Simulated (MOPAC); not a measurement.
**CdF2 (SMILES [F][Cd][F]): PM6-D3 (COSMO water)**

Aim: the energy difference between two shapes of CdF2 at PM6-D3 (COSMO water), from 2 runs. 

The calculation is run with MOPAC 23.2.5.

4 further runs of the same task are left out: 2 that didn't finish, 2 set aside as unsound or not needed.

### 1 The system as given

The species is CdF2 (3 atoms), meant as a singlet with charge 0. SMILES: `[F][Cd][F]`. The shape comes from GFN1-xTB, which is rough for such elements, and wasn't checked as a minimum.

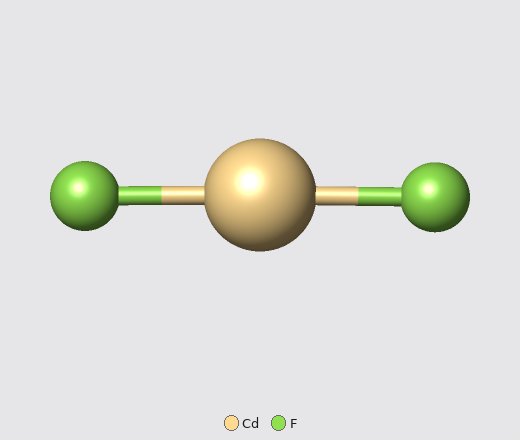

The structure, seen from a chosen angle (cadmium orange, fluorine green).

### 2 The charge distribution at PM6-D3 (COSMO water)

Contents of cdf2.mop:

```
eps=78.4 disp enpart bonds pl 1scf pm6-d3 threads=1 aux(precision=6)
properties of CdF2
[F][Cd][F]
Cd    -0.011520 +1    -0.006620 +1    -0.000540 +1
F     -0.010940 +1    -0.017380 +1     1.842440 +1
F      0.022460 +1     0.024010 +1    -1.841900 +1
```

Command:

```
mopac cdf2.mop
```

cdf2.out:

```text
MOPAC v23.2.5
PM6-D3 CALCULATION RESULTS
[...]
           Empirical Formula: Cd F2  =     3 atoms
      MOLECULAR POINT GROUP   :   D2h
[...]
     SCF FIELD WAS ACHIEVED
[...]
                              SUM =       -108.57358 KCAL/MOL = FINAL HEAT OF FORMATION
          VAN DER WAALS AREA      =         77.71 SQUARE ANGSTROMS
          TOTAL ENERGY            =       -966.43309 EV
          ELECTRONIC ENERGY       =       -574.77928 EV
          CORE-CORE REPULSION     =       -391.65381 EV
          DIELECTRIC ENERGY       =         -1.97550 EV
          COSMO AREA              =         77.71 SQUARE ANGSTROMS
          COSMO VOLUME            =         55.88 CUBIC ANGSTROMS
          IONIZATION POTENTIAL    =         12.201938 EV
          HOMO LUMO ENERGIES (EV) =        -12.202  0.117
          NO. OF FILLED LEVELS    =          8
[...]
                             CARTESIAN COORDINATES
   1   Cd       -0.011520000    -0.006620000    -0.000540000
   2    F       -0.010940000    -0.017380000     1.842440000
   3    F        0.022460000     0.024010000    -1.841900000
           Empirical Formula: Cd F2  =     3 atoms
      MOLECULAR POINT GROUP   :   D2h
[...]
              NET ATOMIC CHARGES AND DIPOLE CONTRIBUTIONS
  ATOM NO.   TYPE          CHARGE      No. of ELECS.   s-Pop       p-Pop
    1         Cd           1.536890        0.4631     0.16427     0.29884
    2          F          -0.768456        7.7685     1.94193     5.82653
    3          F          -0.768435        7.7684     1.94181     5.82663
 DIPOLE           X         Y         Z       TOTAL
 POINT-CHG.    -0.128    -0.073    -0.006     0.147
 HYBRID        -0.020    -0.012    -0.001     0.023
 SUM           -0.147    -0.085    -0.007     0.170
[...]
 * JOB ENDED NORMALLY *
[...]
```

Wall time 0.04 s (1 thread of Arm Neoverse N1, shared host).

Atomic charges (e):

```
atom  program's own
 Cd1         +1.537
  F2         -0.768
  F3         -0.768
```

### 3 The distorted shape

Contents of input.mop:

```
PM6-D3 BONDS ENPART DISP PL 1SCF EPS=78.4 CHARGE=0 AUX(PRECISION=6) T=10M THREADS=1
PM6-D3 properties
[F][Cd][F]
Cd    -0.057101 1    -0.000365 1     0.035890 1
F     -0.004942 1     0.023013 1     1.826028 1
F      0.018001 1     0.040487 1    -1.818835 1
```

Command:

```
mopac input.mop
```

input.out:

```text
MOPAC v23.2.5
PM6-D3 CALCULATION RESULTS
[...]
           Empirical Formula: Cd F2  =     3 atoms
      MOLECULAR POINT GROUP   :   D2h
[...]
     SCF FIELD WAS ACHIEVED
[...]
                              SUM =       -105.33786 KCAL/MOL = FINAL HEAT OF FORMATION
          VAN DER WAALS AREA      =         77.40 SQUARE ANGSTROMS
          TOTAL ENERGY            =       -966.29279 EV
          ELECTRONIC ENERGY       =       -575.93118 EV
          CORE-CORE REPULSION     =       -390.36161 EV
          DIELECTRIC ENERGY       =         -1.92997 EV
          COSMO AREA              =         77.40 SQUARE ANGSTROMS
          COSMO VOLUME            =         55.62 CUBIC ANGSTROMS
          IONIZATION POTENTIAL    =         12.230747 EV
          HOMO LUMO ENERGIES (EV) =        -12.231  0.107
          NO. OF FILLED LEVELS    =          8
[...]
                             CARTESIAN COORDINATES
   1   Cd       -0.057101000    -0.000365000     0.035890000
   2    F       -0.004942000     0.023013000     1.826028000
   3    F        0.018001000     0.040487000    -1.818835000
           Empirical Formula: Cd F2  =     3 atoms
      MOLECULAR POINT GROUP   :   D2h
[...]
              NET ATOMIC CHARGES AND DIPOLE CONTRIBUTIONS
  ATOM NO.   TYPE          CHARGE      No. of ELECS.   s-Pop       p-Pop
    1         Cd           1.533628        0.4664     0.16003     0.30634
    2          F          -0.765099        7.7651     1.93567     5.82943
    3          F          -0.768529        7.7685     1.94347     5.82506
 DIPOLE           X         Y         Z       TOTAL
 POINT-CHG.    -0.469    -0.237     0.268     0.590
 HYBRID        -0.071    -0.035     0.028     0.084
 SUM           -0.540    -0.272     0.296     0.673
[...]
 * JOB ENDED NORMALLY *
[...]
```

It took 0.04 s on 1 thread of Arm Neoverse N1, shared host.

Atomic charges (e):

```
atom  program's own
 Cd1         +1.534
  F2         -0.765
  F3         -0.769
```

### 4 Summary of results

Level: PM6-D3 (COSMO water).

```
                              quantity            value
             first shape: total energy     -35.51576 Eh
            first shape: dipole moment           0.17 D
              first shape: HOMO energy        -12.20 eV
              first shape: LUMO energy          0.12 eV
            first shape: HOMO–LUMO gap         12.32 eV
        first shape: dispersion energy     -0.15 kJ/mol
        first shape: heat of formation  -108.6 kcal/mol
         distorted shape: total energy     -35.51061 Eh
        distorted shape: dipole moment           0.67 D
          distorted shape: HOMO energy        -12.23 eV
          distorted shape: LUMO energy          0.11 eV
        distorted shape: HOMO–LUMO gap         12.34 eV
    distorted shape: dispersion energy     -0.15 kJ/mol
    distorted shape: heat of formation  -105.3 kcal/mol
energy change with the atoms displaced         0.140 eV
```

**Reading.** With the atoms displaced the energy rises by 0.14 eV (13.5 kJ/mol). The first shape isn't relaxed at this level, so the change isn't measured from a minimum.
